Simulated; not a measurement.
**Run report: C2HCl3Si, geometry relaxation**

- system: C2HCl3Si (Si(CCH)Cl3)
- method: RKS PBE-D4/def2-SVP

Figures and captions count atoms from 1; the log counts them from 0 in places.

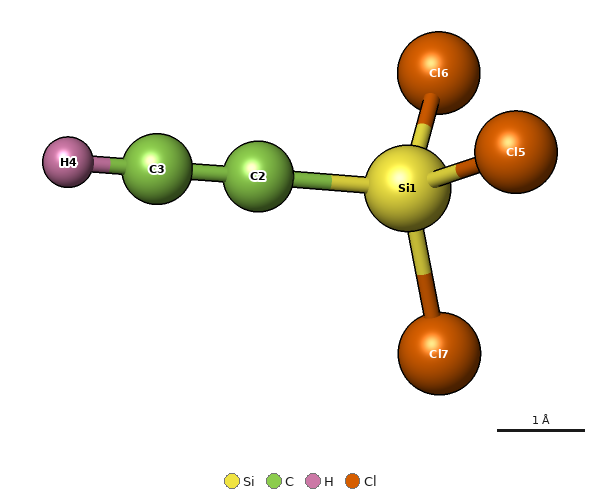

*The input geometry (ball-and-stick view, seen at a tilt; atoms are numbered from 1 in the order of the input).*

## Key numbers

| quantity | value |
| --- | --- |
| outcome | converged |
| total energy | −47500.5827 eV |
| mean-field energy | −47500.2891 eV |
| largest force (length of the vector) at the end | 0.003 eV/Å |
| hardware | 1 thread of AMD EPYC (Zen 5), 32 GiB of memory available, shared host |
| wall time | 5.8 s |
| peak memory | 0.16 GiB |

## The input
```yaml
crystal:
  periodic: [false, false, false]
  atoms:
    - { symbol: Si, position_ang: [0.000246, 0.003784, -0.985507] }
    - { symbol: C, position_ang: [0.001661, 0.000885, 0.828787] }
    - { symbol: C, position_ang: [-0.001617, -0.007399, 2.056514] }
    - { symbol: H, position_ang: [-0.001819, -0.011411, 3.13964] }
    - { symbol: Cl, position_ang: [1.936969, 0.008598, -1.68118] }
    - { symbol: Cl, position_ang: [-0.97104, 1.681261, -1.67692] }
    - { symbol: Cl, position_ang: [-0.964399, -1.675728, -1.681324] }
basis:
  gaussian: { orbitals: def2-SVP }
hamiltonian:
  xc: pbe
  dispersion: d4
output:
  forces: true
relax:
  f_tol: 0.003
  max_steps: 120
```

Command:
```bash
dft run input.yaml --threads 1 --pin off --max-ram 2560MiB --backend cpu --events-out ev --progress --plain --runs-dir out
```

## The program's output
```
The last accepted step is kept in [file] (removed where the run ends without a failure and the disk answers)
Engine: dft, x86_64-unknown-linux-gnu
Functional definition: PBE
  parameter kappa = 0.804
  parameter beta = 0.06672455060314922
  exchange = pbe_x(kappa = kappa, mu = beta*pi^2/3)
  correlation = pbe_c(beta = beta)
1155 factors; their error is unknown
mean field evaluation 1: about -47495.0446 eV, gradient 4.3e1 eV
mean field evaluation 2: about -47484.7924 eV, gradient 7.2e1 eV
mean field evaluation 4: about -47499.7280 eV, gradient 1.6e1 eV
mean field evaluation 8: about -47500.3635 eV, gradient 1.5e-1 eV
mean field evaluation 16: about -47500.2891 eV, gradient 1.5e-4 eV
mean field -47500.28907231 eV, -1745.6034265552 hartree, gradient 5.5e-6 eV, S^2 0.000000; 0 other end points of the search recorded, 0 dependent functions left out
the calculation of the forces begins
reference -47500.28910307 eV, -1745.6034276856 hartree; 39, 39 occupied and 66, 66 virtual orbitals, 1155 factors
relax step   1: F+E_penalty+E_count = -47500.58262267 eV  Δ(F+E_penalty+E_count) = +0.000e0 eV  max|allowed force component| = 9.787e-3 eV/Å  Δτ_max = 0.0000 Å  (27 SCF iters, accepted)
these checks for a lower state are left out or cut short: starts, cluster_reference, orbital_swaps, neighbouring_geometries, increment
1155 factors; their error is unknown
mean field -47500.28908562 eV, -1745.6034270440 hartree, gradient 5.2e-5 eV, S^2 0.000000; 0 other end points of the search recorded, 0 dependent functions left out
the calculation of the forces begins
reference -47500.28911638 eV, -1745.6034281744 hartree; 39, 39 occupied and 66, 66 virtual orbitals, 1155 factors
relax step   2: F+E_penalty+E_count = -47500.58263150 eV  Δ(F+E_penalty+E_count) = -8.838e-6 eV  max|allowed force component| = 8.664e-3 eV/Å  Δτ_max = 0.0016 Å  (19 SCF iters, accepted)
these checks for a lower state are left out or cut short: starts, cluster_reference, orbital_swaps, neighbouring_geometries, increment
1155 factors; their error is unknown
mean field -47500.28910925 eV, -1745.6034279126 hartree, gradient 2.0e-5 eV, S^2 0.000000; 0 other end points of the search recorded, 0 dependent functions left out
the calculation of the forces begins
reference -47500.28914001 eV, -1745.6034290431 hartree; 39, 39 occupied and 66, 66 virtual orbitals, 1155 factors
relax step   3: F+E_penalty+E_count = -47500.58265501 eV  Δ(F+E_penalty+E_count) = -2.351e-5 eV  max|allowed force component| = 3.861e-3 eV/Å  Δτ_max = 0.0030 Å  (29 SCF iters, accepted)
these checks for a lower state are left out or cut short: starts, cluster_reference, orbital_swaps, neighbouring_geometries, increment
1155 factors; their error is unknown
mean field evaluation 32: about -47500.2891 eV, gradient 2.4e-5 eV
mean field -47500.28911130 eV, -1745.6034279879 hartree, gradient 3.4e-5 eV, S^2 0.000000; 0 other end points of the search recorded, 0 dependent functions left out
the calculation of the forces begins
reference -47500.28914206 eV, -1745.6034291184 hartree; 39, 39 occupied and 66, 66 virtual orbitals, 1155 factors
relax step   4: F+E_penalty+E_count = -47500.58265536 eV  Δ(F+E_penalty+E_count) = -3.501e-7 eV  max|allowed force component| = 2.503e-3 eV/Å  Δτ_max = 0.0006 Å  (18 SCF iters, accepted)
```

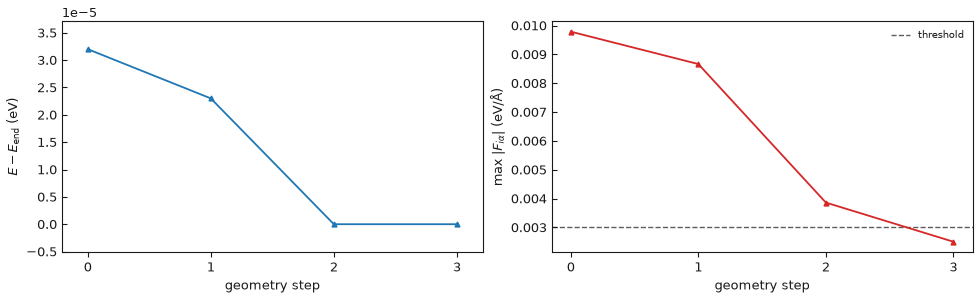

*Progress of the relaxation, step by step (the first geometry is step 0 here and step 1 in the log).*

The energy falls by next to nothing (0.0 eV) in 3 geometry steps. The largest force component goes from 0.0098 to 0.0025 eV/Å. No atom moves by more than 0.005 Å after the best rigid fit.

```
1155 factors; their error is unknown
mean field -47500.28911130 eV, -1745.6034279879 hartree, gradient 3.4e-5 eV, S^2 0.000000; 1 other end points of the search recorded, 0 dependent functions left out
the calculation of the forces begins
reference -47500.28914206 eV, -1745.6034291184 hartree; 39, 39 occupied and 66, 66 virtual orbitals, 1155 factors
Total energy: -47500.58268612 eV, -1745.6142166637 hartree
Atom 0 at     0.000214     0.002846    -0.985607 Å, force    -0.000036    -0.000042     0.000460 eV/Å
Atom 1 at    -0.000175    -0.002287     0.828740 Å, force    -0.000031    -0.000032     0.001077 eV/Å
Atom 2 at    -0.000439    -0.005881     2.056478 Å, force     0.000019     0.000036    -0.002503 eV/Å
Atom 3 at    -0.000679    -0.009053     3.139502 Å, force     0.000022     0.000027     0.000930 eV/Å
Atom 4 at     1.937813     0.008647    -1.679260 Å, force     0.000025     0.000017     0.000039 eV/Å
Atom 5 at    -0.971709     1.680721    -1.675228 Å, force     0.000011     0.000005     0.000043 eV/Å
Atom 6 at    -0.965024    -1.675004    -1.684615 Å, force    -0.000012    -0.000011    -0.000046 eV/Å
Dipole moment:    -0.000086    -0.001125     0.391030 e Å
```

## Trajectory as extended XYZ (Å, eV, eV/Å), 4 frames, from step=1 to step=4
```
7
Properties=species:S:1:pos:R:3:forces:R:3 step=1 energy=-47500.58262
Si    0.0002    0.0038   -0.9855    0.0043   0.0019  -0.0010
C     0.0017    0.0009    0.8288   -0.0081  -0.0089   0.0035
C    -0.0016   -0.0074    2.0565    0.0077   0.0098   0.0002
H    -0.0018   -0.0114    3.1396   -0.0026  -0.0031  -0.0030
Cl    1.9370    0.0086   -1.6812    0.0045   0.0000  -0.0003
Cl   -0.9710    1.6813   -1.6769   -0.0030  -0.0017   0.0006
Cl   -0.9644   -1.6757   -1.6813   -0.0028   0.0019   0.0001
7
Properties=species:S:1:pos:R:3:forces:R:3 step=2 energy=-47500.58263
Si    0.0011    0.0037   -0.9856   -0.0005   0.0018  -0.0001
C     0.0017    0.0006    0.8287   -0.0046  -0.0079   0.0006
C    -0.0015   -0.0072    2.0564    0.0070   0.0087   0.0006
H    -0.0020   -0.0112    3.1394   -0.0026  -0.0027  -0.0007
Cl    1.9382    0.0086   -1.6808   -0.0025   0.0001   0.0005
Cl   -0.9722    1.6802   -1.6766    0.0016   0.0018  -0.0003
Cl   -0.9655   -1.6747   -1.6815    0.0016  -0.0017  -0.0007
7
Properties=species:S:1:pos:R:3:forces:R:3 step=3 energy=-47500.58265
Si    0.0003    0.0030   -0.9856    0.0002   0.0001   0.0008
C     0.0001   -0.0019    0.8288   -0.0002  -0.0002  -0.0039
C    -0.0005   -0.0059    2.0564    0.0001   0.0001   0.0032
H    -0.0010   -0.0095    3.1395    0.0001   0.0002   0.0000
Cl    1.9378    0.0087   -1.6796   -0.0001   0.0000   0.0002
Cl   -0.9717    1.6807   -1.6755    0.0000   0.0002   0.0001
Cl   -0.9650   -1.6750   -1.6841   -0.0002  -0.0004  -0.0004
7
Properties=species:S:1:pos:R:3:forces:R:3 step=4 energy=-47500.58265
Si    0.0002    0.0028   -0.9856    0.0000   0.0000   0.0005
C    -0.0002   -0.0023    0.8287    0.0000   0.0000   0.0011
C    -0.0004   -0.0059    2.0565    0.0000   0.0000  -0.0025
H    -0.0007   -0.0091    3.1395    0.0000   0.0000   0.0009
Cl    1.9378    0.0086   -1.6793    0.0000   0.0000   0.0000
Cl   -0.9717    1.6807   -1.6752    0.0000   0.0000   0.0000
Cl   -0.9650   -1.6750   -1.6846    0.0000   0.0000   0.0000
```
